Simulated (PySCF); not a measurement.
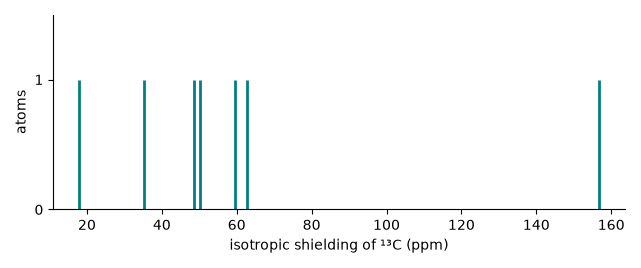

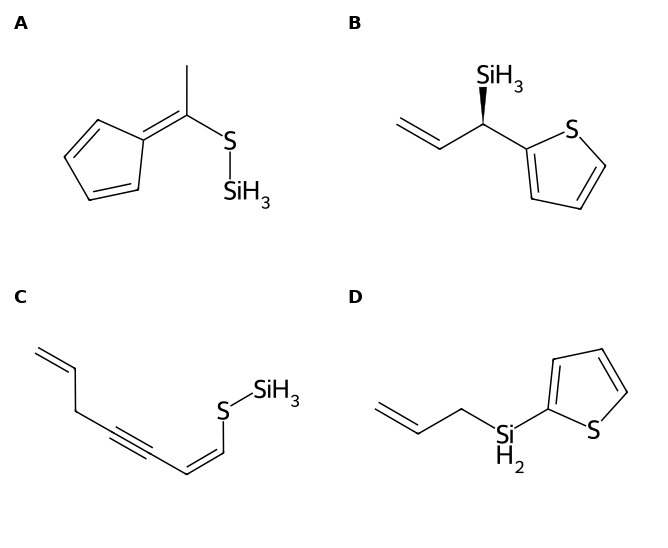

The sticks are computed shieldings of one of the molecules, for one fixed geometry (GFN2-xTB) with near-equal lines merged to their mean. Low shielding means a high chemical shift. Method: GIAO PBE0/pcSseg-1 NMR shielding, non-relativistic, gas phase (PySCF 2.14.0).

Match the spectrum to a structure.

Answer. A, `CC(S[SiH3])=C1C=CC=C1`. Its 7 C atoms give lines at 17.9, 35.2, 48.6, 50.1, 59.6, 62.8, 156.6 ppm.

The geometry is semi-empirical. Around Si such bond lengths and angles can be off by a tenth of an ångström or more and by several degrees, and values that hang on the shape move with them.

Cost: 4 timed runs behind this (PBE0/pcSseg-1 NMR shielding; inputs of 19 atoms) took 80 to 92 s of wall time each, on one thread of Arm Neoverse N1. The hosts were shared with other jobs, which can slow a run.
